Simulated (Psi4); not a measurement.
# GeSiH4F (SMILES F[SiH][GeH3]): a chain of runs, part 2 of 2

Psi4 1.11. The steps go on from the part before.

## Step 5: The singlet anion: the energy at CAM-B3LYP/def2-SVPD (density fitting) (run 4)

Contents of input.inp:

```
memory 1.6 GB

molecule {
  -1 1
  F     -0.800151    -1.801678     1.436944
  Si    -0.890269    -1.140919    -0.075048
  Ge     0.330480     0.915065    -0.083020
  H     -0.332851    -2.176723    -0.998286
  H      0.306676     1.479302    -1.509695
  H     -0.336958     1.917878     0.862816
  H      1.787841     0.702654     0.352144
  symmetry c1
}

set {
  reference rks
}

result, w = energy('cam-b3lyp/def2-SVPD', return_wfn=True)
```

Command:

```
$ psi4 -i input.inp -o input.out -n 1
```

input.out:

```text
[...]
  Running in c1 symmetry.
[...]
  Nuclear repulsion =  242.072752704680511
[...]
  Multiplicity = 1
[...]
  Nalpha       = 30
  Nbeta        = 30
[...]
    Number of basis functions: 117
[...]
   @DF-RKS iter   1: -2466.86063331728656   -2.15847e+00   2.13137e-02 ADIIS/DIIS
[...]
   @DF-RKS iter  10: -2468.46237656377798   -3.44426e-08   2.05454e-07 DIIS
[...]
    Orbital Energies [Eh]
    ---------------------
    Doubly Occupied:
       1A   -398.591338     2A    -65.989786     3A    -49.652410
       4A    -44.188497     5A    -44.188415     6A    -44.187932
       7A    -24.553856     8A     -6.109410     9A     -5.153278
      10A     -4.285157    11A     -4.284928    12A     -4.282940
      13A     -3.518298    14A     -3.514985    15A     -3.511648
      16A     -1.109239    17A     -1.108457    18A     -1.106062
      19A     -1.105492    20A     -1.104764    21A     -1.034664
      22A     -0.472216    23A     -0.400310    24A     -0.315785
      25A     -0.308777    26A     -0.280204    27A     -0.244753
      28A     -0.240893    29A     -0.161115    30A     -0.016046
[...]
  @DF-RKS Final Energy: -2468.46237656377798
   => Energetics <=
    Nuclear Repulsion Energy =            242.0727527046805108
    One-Electron Energy =               -3931.3025454787293711
    Two-Electron Energy =                1307.3393897014675531
    DFT Exchange-Correlation Energy =     -86.5719734911966299
    Empirical Dispersion Energy =           0.0000000000000000
    VV10 Nonlocal Energy =                  0.0000000000000000
    Total Energy =                      -2468.4623765637779798
[...]
 Multipole Moments:
 ------------------------------------------------------------------------------------
     Multipole            Electronic (a.u.)      Nuclear  (a.u.)        Total (a.u.)
 ------------------------------------------------------------------------------------
 L = 1.  Multiply by 2.5417464519 to convert [e a0] to [Debye]
 Dipole X            :          2.9783336           -1.7732358            1.2050979
 Dipole Y            :          6.2371028           -4.9205069            1.3165959
 Dipole Z            :          0.9655864           -0.8605423            0.1050440
 Magnitude           :                                                    1.7879373
[...]
```

Wall time 7.8 s (1 thread of Intel Xeon 6975P-C (Granite Rapids), shared host); peak memory 0.81 GiB.

## Step 6: The singlet anion: a geometry optimisation at CAM-B3LYP/def2-SVPD (density fitting) (run 5)

Contents of calc.dat:

```
memory 1600 MB

molecule {
  -1 1
  F     -0.800151    -1.801678     1.436944
  Si    -0.890269    -1.140919    -0.075048
  Ge     0.330480     0.915065    -0.083020
  H     -0.332851    -2.176723    -0.998286
  H      0.306676     1.479302    -1.509695
  H     -0.336958     1.917878     0.862816
  H      1.787841     0.702654     0.352144
  symmetry c1
}

set globals {
  basis def2-SVPD
  geom_maxiter 50
}

e_tot, wfn = optimize('cam-b3lyp', return_wfn=True)
```

Command:

```
$ psi4 -i calc.dat -o calc.out -n 1
```

calc.out, shortened:

```text
[...]
  Running in c1 symmetry.
[...]
  Nuclear repulsion =  242.072752704680511
[...]
  Multiplicity = 1
[...]
  Nalpha       = 30
  Nbeta        = 30
[...]
    Number of basis functions: 117
[...]
   @DF-RKS iter   1: -2466.86063331728656   -2.15847e+00   2.13137e-02 DIIS/ADIIS
[...]
   @DF-RKS iter   6: -2468.49009844604734   -3.31966e-11   9.95336e-09 DIIS
[...]
  @DF-RKS Final Energy: -2468.49009844604734
   => Energetics <=
    Nuclear Repulsion Energy =            238.2415306901257850
    One-Electron Energy =               -3924.0166315113938253
    Two-Electron Energy =                1303.8220853178763718
    DFT Exchange-Correlation Energy =     -86.5370829426555161
    Empirical Dispersion Energy =           0.0000000000000000
    VV10 Nonlocal Energy =                  0.0000000000000000
    Total Energy =                      -2468.4900984460473410
[...]
 Multipole Moments:
 ------------------------------------------------------------------------------------
     Multipole            Electronic (a.u.)      Nuclear  (a.u.)        Total (a.u.)
 ------------------------------------------------------------------------------------
 L = 1.  Multiply by 2.5417464519 to convert [e a0] to [Debye]
 Dipole X            :          2.2413479           -1.5101012            0.7312468
 Dipole Y            :          5.0830805           -4.0758960            1.0071845
 Dipole Z            :          0.8240608           -0.8970100           -0.0729493
 Magnitude           :                                                    1.2467815
[...]
  -Total Gradient:
     Atom            X                  Y                   Z
    ------   -----------------  -----------------  -----------------
       1        0.000019679974    -0.000006625896     0.000050410917
       2        0.000014514041    -0.000006251604     0.000035137746
       3       -0.000011242026    -0.000023370238     0.000055481903
       4       -0.000007728887    -0.000015755922     0.000043312930
       5       -0.000023649970    -0.000030023994     0.000003812528
       6        0.000004296537    -0.000005895480     0.000010530698
       7        0.000001981739    -0.000002935955    -0.000010146239
[...]
    Final optimized geometry and variables:
    Molecular point group: c1
    Full point group: C1
    Geometry (in Angstrom), charge = -1, multiplicity = 1:
[...]
```

The script printed:

```text
Optimizer: Optimization complete!
```

Run time: 65 s. Hardware: 1 thread of Intel Xeon 6975P-C (Granite Rapids), shared host; peak memory 0.9 GiB.

Step by step:

```csv
step,energy from the first frame kept (eV),largest force (eV/Å)
0,0.0000,3.5789
1,-0.6170,1.4743
2,-0.7418,0.2224
3,-0.7511,0.0925
4,-0.7532,0.0713
5,-0.7539,0.0194
6,-0.7543,0.0136
7,-0.7543,0.0070
8,-0.7544,0.0031
```

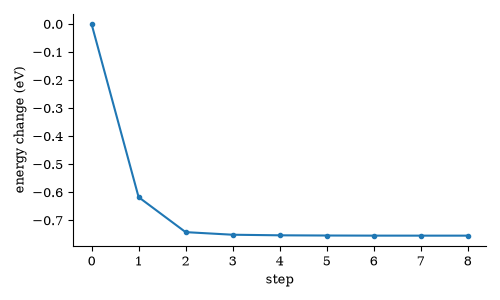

Energy along the run.

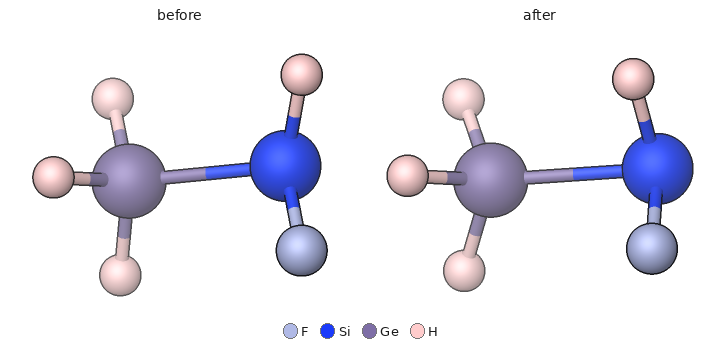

Before and after, at one scale.

After the run. Bond lengths: F1–Si2 1.733 Å, Si2–Ge3 2.466 Å, Si2–H4 1.545 Å, Ge3–H5 1.565 Å, Ge3–H6 1.564 Å, Ge3–H7 1.566 Å. Angles: F1–Si2–Ge3 97.9°, F1–Si2–H4 96.8°, Ge3–Si2–H4 89.8°, Si2–Ge3–H5 112.1°, Si2–Ge3–H6 115.7°, Si2–Ge3–H7 121.1°, H5–Ge3–H6 101.5°, H5–Ge3–H7 102.3°, H6–Ge3–H7 101.6°.

## Step 7: Summary of results

What follows sums up all 2 parts.

| quantity | value |
| --- | --- |
| run 1, UCAM-B3LYP/def2-SVPD: total energy at the end | -2468.41980 Eh |
| run 1, UCAM-B3LYP/def2-SVPD: dipole moment | 1.62 D |
| run 1, UCAM-B3LYP/def2-SVPD: HOMO energy (highest over α and β) | -7.57 eV |
| run 1, UCAM-B3LYP/def2-SVPD: LUMO energy (lowest over α and β) | -1.95 eV |
| run 1, UCAM-B3LYP/def2-SVPD: ⟨S²⟩ | 0.753 |
| singlet cation, run 2: total energy | -2468.10567 Eh |
| singlet cation, run 2: HOMO energy | -16.12 eV |
| singlet cation, run 2: LUMO energy | -9.43 eV |
| singlet cation, run 2: HOMO–LUMO gap | 6.69 eV |
| singlet cation, run 3: total energy at the end | -2468.14113 Eh |
| singlet cation, run 3: HOMO energy | -16.06 eV |
| singlet cation, run 3: LUMO energy | -7.82 eV |
| singlet cation, run 3: HOMO–LUMO gap | 8.24 eV |
| singlet anion, run 4: total energy | -2468.46238 Eh |
| singlet anion, run 4: HOMO energy | -0.44 eV |
| singlet anion, run 4: LUMO energy | 4.54 eV |
| singlet anion, run 4: HOMO–LUMO gap (to an unbound level, set by the basis) | 4.97 eV |
| singlet anion, run 5: total energy at the end | -2468.49010 Eh |
| singlet anion, run 5: HOMO energy | -1.85 eV |
| singlet anion, run 5: LUMO energy | 4.60 eV |
| singlet anion, run 5: HOMO–LUMO gap (to an unbound level, set by the basis) | 6.45 eV |
| adiabatic electron affinity (to the singlet anion, no zero-point term) | 1.913 eV |
| adiabatic ionisation energy (to the singlet cation, no zero-point term) | 7.583 eV |

The adiabatic electron affinity (to the singlet anion, no zero-point term) is 1.91 eV (185 kJ/mol). The adiabatic ionisation energy (to the singlet cation, no zero-point term) is 7.58 eV (732 kJ/mol). The optimisation (run 1, UCAM-B3LYP/def2-SVPD) took 7 steps and changed the energy by -0.029 eV. The optimisation (singlet cation, run 3) took 11 steps and changed the energy by -0.965 eV. The optimisation (singlet anion, run 5) took 9 steps and changed the energy by -0.754 eV.
